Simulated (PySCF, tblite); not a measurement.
# C₃H₇Se radical: geometry, infrared bands and EPR parameters

Aim: predict the infrared bands and EPR parameters of C₃H₇Se radical (`CCC[Se]`).

Programs: tblite 0.8.0 and PySCF 2.14.0, with density-fitted response routines of our own. Each step states its level of theory. These are calculated values for one molecule in the gas phase, unless marked as measured. Atoms are numbered from 0 throughout.

## 1. The starting structure

11 atoms, charge 0, multiplicity 2; geometry from: force field or distance geometry start.

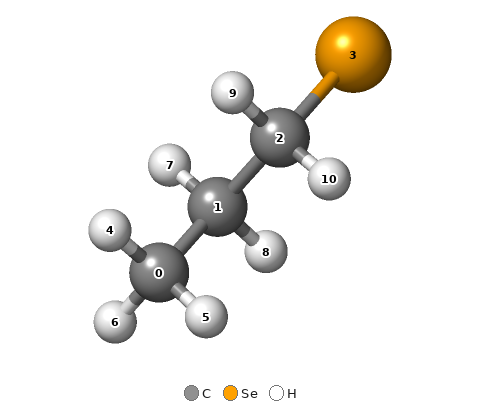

The starting geometry (carbon grey, selenium orange, hydrogen white), atoms numbered; sticks join atoms by distance.

## 2. Relaxing the molecule with GFN2-xTB

The job: settings as JSON, then the geometry in Å.

```
{"job": {"kind": "relax", "xc": "GFN2-xTB", "basis": "xTB"}, "charge": 0, "multiplicity": 2}
C     -1.338300    -0.060300    -0.063900
C      0.086700    -0.558800    -0.123700
C      1.091800     0.555300     0.191400
Se     2.904900    -0.113400     0.106000
H     -1.502300     0.742200    -0.809400
H     -1.585900     0.338800     0.945300
H     -2.042200    -0.890300    -0.289800
H      0.301500    -0.971000    -1.121500
H      0.220900    -1.381700     0.632600
H      0.973300     1.373200    -0.554700
H      0.894900     0.968700     1.201500
```

Started as:

```console
> OMP_NUM_THREADS=1 python probes_run.py task.json out
```

One launch serves the whole session: the jobs run in the order shown.

The log of the run:

```text
step      E/eV     max force
  0    -357.48521    0.935
  1    -357.53677    0.423
  2    -357.54908    0.267
  3    -357.55210    0.115
  4    -357.55282    0.096
  5    -357.55341    0.081
  6    -357.55422    0.093
  7    -357.55490    0.076
  8    -357.55538    0.061
  9    -357.55565    0.042
 10    -357.55580    0.041
 11    -357.55588    0.024
 12    -357.55593    0.022
 13    -357.55598    0.021
 14    -357.55604    0.025
 15    -357.55608    0.018
 16    -357.55611    0.018
 17    -357.55614    0.015
 18    -357.55617    0.018
 19    -357.55619    0.017
 20    -357.55621    0.018
 21    -357.55623    0.016
 22    -357.55626    0.016
 23    -357.55627    0.011
 24    -357.55628    0.007
```

Relaxation path:

```tsv
step	energy from step 0 (eV)	largest force (eV/Å)
0	0.0000	0.9352
1	-0.0516	0.4229
2	-0.0639	0.2670
3	-0.0669	0.1147
4	-0.0676	0.0961
5	-0.0682	0.0813
6	-0.0690	0.0934
7	-0.0697	0.0763
8	-0.0702	0.0611
9	-0.0704	0.0423
10	-0.0706	0.0411
11	-0.0707	0.0235
12	-0.0707	0.0218
13	-0.0708	0.0214
14	-0.0708	0.0253
15	-0.0709	0.0177
16	-0.0709	0.0180
17	-0.0709	0.0149
18	-0.0710	0.0185
19	-0.0710	0.0171
20	-0.0710	0.0184
21	-0.0710	0.0163
22	-0.0711	0.0162
23	-0.0711	0.0114
24	-0.0711	0.0071
```

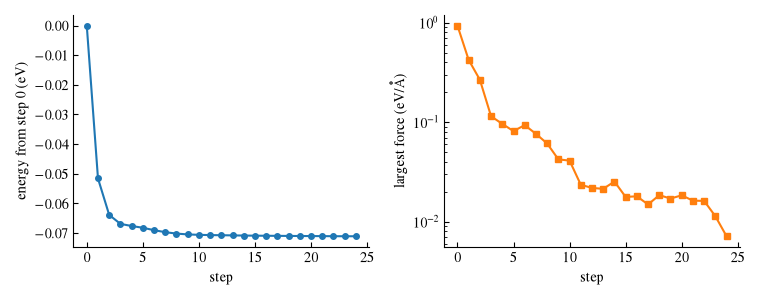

Energy and force, step by step.

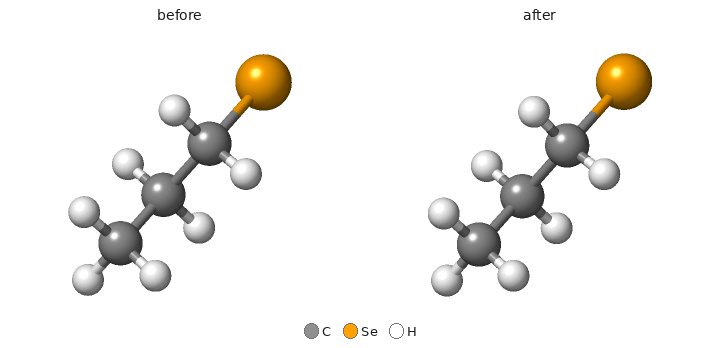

Before and after, at one scale.

Close pairs (by a distance rule), those that changed most:

```tsv
bond	before (Å)	after (Å)	change (Å)
C1–H8	1.126	1.092	-0.033
C2–Se3	1.934	1.964	+0.030
C0–H5	1.113	1.088	-0.025
C0–H6	1.111	1.087	-0.024
C2–H9	1.113	1.091	-0.022
C0–H4	1.108	1.088	-0.020
C2–H10	1.109	1.091	-0.018
C1–C2	1.533	1.519	-0.014
```

The final coordinates are the input of the step that follows.

## 3. Vibrational analysis with GFN2-xTB

The job: settings as JSON, then the geometry in Å.

```
{"job": {"kind": "ir", "xc": "GFN2-xTB", "basis": "xTB"}, "charge": 0, "multiplicity": 2}
C     -1.349277    -0.057504    -0.063425
C      0.083693    -0.572467    -0.117726
C      1.069474     0.543737     0.183982
Se     2.935551    -0.065938     0.122370
H     -1.500207     0.735541    -0.792710
H     -1.578250     0.337782     0.923927
H     -2.046090    -0.862968    -0.281587
H      0.289824    -0.981928    -1.109246
H      0.212606    -1.377992     0.608736
H      0.981269     1.352396    -0.543383
H      0.906831     0.952011     1.182820
```

The log of the run:

```text
mode    cm-1     km/mol
  1      95.3      1.17
  2     196.9      0.76
  3     226.3      0.09
  4     299.4      3.52
  5     621.0      8.89
  6     739.8      7.94
  7     843.8      1.88
  8     938.8      7.20
  9    1004.7      1.20
 10    1078.6      0.94
 11    1105.0      3.25
 12    1199.7     22.60
 13    1208.2      0.12
 14    1265.4      0.20
 15    1330.1      0.34
 16    1414.5      1.63
 17    1424.9      2.27
 18    1488.3      0.30
 19    1499.0      4.72
 20    1502.5      2.21
 21    2954.8      2.96
 22    2964.7      9.23
 23    2972.8     38.49
 24    2983.9     24.66
 25    3032.3     45.45
 26    3036.0     34.29
 27    3042.6     24.56
```

Which atoms move in the most intense modes:

```tsv
cm⁻¹	km/mol	atoms
621	8.9	C2 70 %
1200	22.6	H10 36 %, H9 35 %, C2 11 %
2965	9.2	H9 47 %, H10 47 %
2973	38.5	H7 39 %, H8 38 %
2984	24.7	H8 47 %, H7 46 %
3032	45.5	H4 47 %, H5 43 %
3036	34.3	H5 43 %, H4 40 %, H6 10 %
3043	24.6	H6 83 %
```

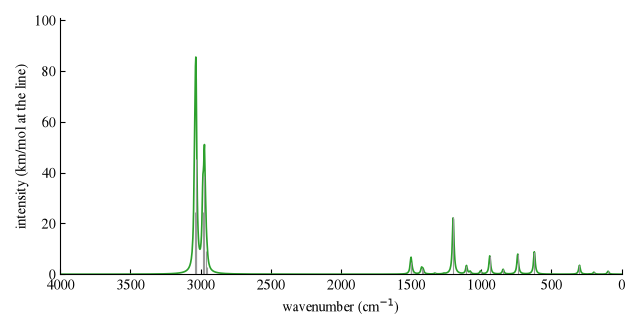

The infrared spectrum from these modes, unscaled. Lines are broadened to a width of 14 cm⁻¹ (Lorentzian).

## 4. g tensor and hyperfine couplings: B3LYP/def2-TZVP-core+pcH-1

The job, as its differences from that of step 3:

```diff
@@ -1,2 +1,2 @@
-{"job": {"kind": "ir", "xc": "GFN2-xTB", "basis": "xTB"}, "charge": 0, "multiplicity": 2}
+{"job": {"kind": "epr", "basis": "pcH-1"}, "charge": 0, "multiplicity": 2}
 C     -1.349277    -0.057504    -0.063425
```

Level: UKS B3LYP, def2-TZVP-core on Se, pcH-1 on C H, non-relativistic, mean-field spin-orbit, GIAO.

The log of the run:

```text
UKS, coarse grid
  cycle   1  E = -2520.06422713  |g| = 1.46e+00
  cycle   2  E = -2520.05092477  |g| = 6.25e-01
  cycle   3  E = -2520.08252598  |g| = 3.67e-01
  cycle   4  E = -2520.12496002  |g| = 7.45e-02
  cycle   5  E = -2520.12793582  |g| = 1.57e-02
  cycle   6  E = -2520.12804715  |g| = 4.37e-03
  cycle   7  E = -2520.12805578  |g| = 8.88e-04
UKS, final grid
  cycle   1  E = -2520.12807650  |g| = 7.77e-04
  cycle   2  E = -2520.12807646  |g| = 9.02e-04
  cycle   3  E = -2520.12807667  |g| = 5.17e-05
  cycle   4  E = -2520.12807667  |g| = 2.90e-05
E = -2520.12807667 Eh   <S^2> = 0.7528 (exact 0.7500)
g shifts (ppm)      1          2          3
  rmc          -230       -230       -230
  gc            -39         46         49
  oz_so        1149      88400    5452806
  total         880      88349    5453098
hyperfine (MHz)  atom isotope    a_iso     a_fc   dipolar eigenvalues
    0   13C      -1.53      -1.53     -0.23      0.01      0.22
    1   13C      -1.46      -1.46     -0.57     -0.37      0.94
    2   13C     -12.67     -12.67     -2.89     -2.07      4.96
    3  77Se     -48.34     -48.34   -420.77   -409.60    830.37
    4    1H       0.74       0.74     -0.81     -0.75      1.56
    5    1H       0.73       0.73     -0.81     -0.75      1.56
    6    1H      -0.68      -0.68     -0.60     -0.51      1.11
    7    1H      -0.74      -0.74     -2.33     -2.07      4.40
    8    1H      -0.74      -0.74     -2.32     -2.07      4.39
    9    1H      55.19      55.19     -4.34     -1.96      6.29
   10    1H      55.02      55.02     -4.33     -1.96      6.29
```

It took 53 s on 1 thread of Arm Neoverse V2, shared host; peak memory 0.9 GiB.

Principal g values 2.00320, 2.09067, 7.45542; g(iso) = 3.84976, against 2.00232 for a free electron. They are not to be trusted: the run shows nearly degenerate orbitals, where second-order g theory doesn't apply.

Hyperfine couplings; where a row names several nuclei, a(iso) is their mean (it holds for fast rotation or exchange) and the dipolar term the largest among them:

```tsv
nuclei	isotope	a(iso) (MHz)	a(iso) (G, at g = 2.0023)	largest dipolar term (MHz)
H9, H10	1H	55.1	19.7	6.3
Se3	77Se	-48.3	-17.2	830.4
C2	13C	-12.7	-4.5	5.0
C0	13C	-1.5	-0.5	-0.2
C1	13C	-1.5	-0.5	0.9
H7, H8	1H	-0.7	-0.3	4.4
H4, H5, H6	1H	0.3	0.1	1.6
```

Mulliken spin populations:

```tsv
atom	value (e)
C0	0.00
C1	0.00
C2	-0.04
Se3	1.00
H4	0.00
H5	0.00
H6	0.00
H7	0.00
H8	0.00
H9	0.02
H10	0.02
```

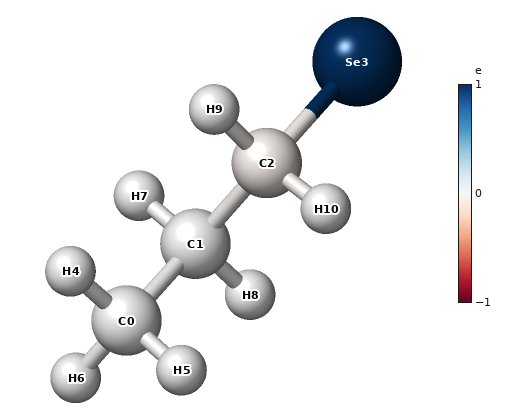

Mulliken spin populations, as colours on the atoms.

Orbitals, density, ELF and potential are computed afterwards from the orbital file.

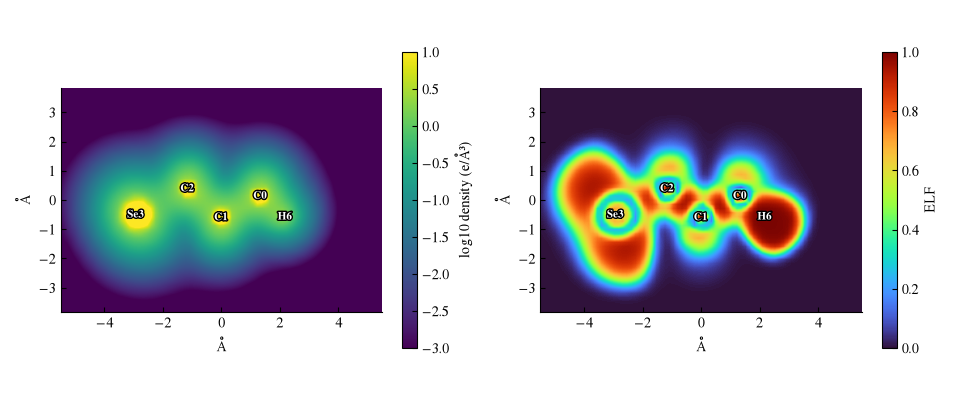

Density (left) and ELF (right) in a plane through or near 5 of the atoms.

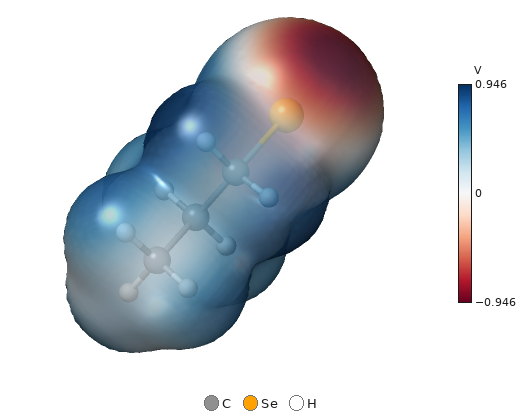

Electrostatic potential on the surface of density 0.002 e/bohr³; red is low, blue high. It runs from -0.95 V near Se3 to 0.93 V near H9.

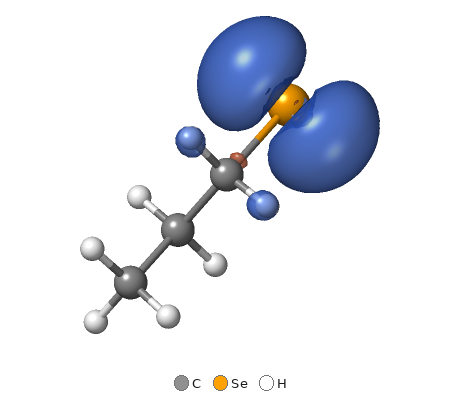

Spin density at ±0.03 e/Å³ (alpha excess blue, beta excess red).

## 5. Summary of results

| quantity | value |
| --- | --- |
| strongest single infrared mode (GFN2-xTB) | 3032 cm⁻¹, 45 km/mol |
| zero-point energy (GFN2-xTB) | 57.9 kcal/mol |
| g(iso) (B3LYP) | 3.84976 |
| ⟨S²⟩ | 0.753 (exact 0.75) |
| largest a(iso) (averaged by class) | 1H on H9, H10, 55.1 MHz |
| potential on the surface of density 0.002 e/bohr³, 1st and 99th percentile | -0.95 V and 0.93 V |
| property runs in this session | 1, of which 0 failed and 1 gave unsound results |

The optimisation took 24 steps and gained 0.071 eV; among the close pairs (by a distance rule), C1–H8 changed most, from 1.126 to 1.092 Å. All 27 modes are real, so the xTB geometry is a minimum. GFN2-xTB is a fitted tight-binding method: band positions and strengths are rough. Its intensities can rank the bands wrongly. Most of the unpaired spin sits on Se3 (1.00 e). The isotropic g lies 1847.4 ppt above the free-electron value. These values are not to be trusted: the run shows nearly degenerate orbitals, where second-order g theory doesn't apply. The hyperfine terms hold no scalar relativity, which the heavier nuclei need. Their spin-orbit part is missing too, as the state is near-degenerate. These values are for one conformer; the search (at its own cheap level) found 2 more, at 0.00, 0.05 kcal/mol (those within 0.05 may be mirror or relabelled copies), and measured spectra average over such forms.
